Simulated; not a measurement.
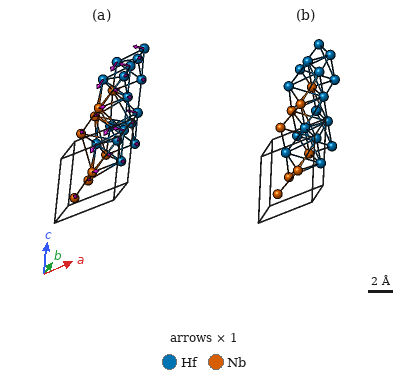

The structure of solid Hf2Nb (built on the cubic Laves (C15)_227 type) (coarse preliminary run) before (left) and after (right) a relaxation, at one scale. The purple arrows give the displacements (the part carried along by the change of the cell is left out), at their true length.

Style: ball-and-stick. Shown: the cell of the calculation, reduced to other axes, repeated 1 × 2 × 2 with one cell outlined, slightly off an axis. Lengths and directions refer to the drawn axes.

Level of theory: DFT PBE, scalar-relativistic, plane waves, PAW.

Input
```yaml
crystal:
  lattice:
    - [0.0481378353, 4.0241602202, 4.0482779974]
    - [3.8699732322, 0.1300700487, 3.966345784]
    - [3.9851721052, 4.0574268798, 0.0148711757]
  atoms:
    - { symbol: Hf, position: [0.1160506102, 0.1038413302, 0.1262201827] }
    - { symbol: Hf, position: [0.5912001354, 0.1397574922, 0.151030046] }
    - { symbol: Hf, position: [0.1160602245, 0.135056227, 0.5782566734] }
    - { symbol: Hf, position: [0.141339378, 0.6650757004, 0.1110896878] }
    - { symbol: Nb, position: [0.5332267174, 0.4550731379, 0.5112769121] }
    - { symbol: Nb, position: [0.7521229345, 0.7511961123, 0.772126498] }
basis:
  ecutwfc: 420
kpoints:
  mp_grid: { grid: [6, 6, 6] }
hamiltonian:
  xc: pbe
scf:
  occupations: { method: gaussian, width: 0.1 }
output:
  forces: true
  stress: true
  eigenvalues: true
relax:
  adjacent_minimum: "off"
  f_tol: 0.015
  max_steps: 120
  cell: { stress_tol: 0.15 }
```

Command:
```bash
dft run input.yaml --threads 1 --pin off --max-ram 2560MiB --backend cpu --events-out ev --progress --plain --runs-dir out
```

**What changed between the two?**

The run was cut off at its time limit before the relaxation converged, so the last structure is only a point on the way. The largest move relative to the cell is that of Hf2, 1.15 Å along [−1 −1 −1]. Largest moves by element: Hf 1.15 Å, Nb 0.73 Å. The volume changes by +1.6 %, with a 5.457 → 4.949 Å (−9.3 %), b 5.543 → 5.751 Å (+3.7 %), c 5.572 → 5.737 Å (+3.0 %), α 61.5° → 63.4°, β 61.5° → 64.6°, γ 62.5° → 64.5°. Near-neighbour distances that change, for instance: Hf3–Hf4 4.824 → 3.113 Å, Hf2–Nb6 3.292 → 4.971 Å, Hf1–Hf2 4.912 → 3.298 Å, Hf2–Hf3 4.680 → 3.121 Å. New bonds form: Hf1–Hf2 (4.91 → 3.30 Å), Hf1–Hf4 (4.75 → 3.30 Å), Hf2–Hf3 (4.68 → 3.12 Å), Hf3–Hf4 (4.82 → 3.11 Å). Bonds break: Hf2–Nb5 (3.25 → 4.41 Å), Hf2–Nb6 (3.29 → 4.97 Å), Hf4–Nb6 (3.39 → 4.43 Å). The space group stays P1 (No. 1). The energy falls by 596 meV per atom in 10 geometry steps. Largest force component: 2.3 eV/Å at the start, 0.13 eV/Å at the end. Pressure: 6.04 GPa at the start and −0.17 GPa at the end.

Time and hardware: the PBE cell relaxation behind this (6 atoms in its input) was stopped at its time limit after 15 min of wall time on one thread of Intel Xeon 6975P-C (Granite Rapids), with a peak memory of 1 GiB. The host was shared with other jobs. The program was a development build.
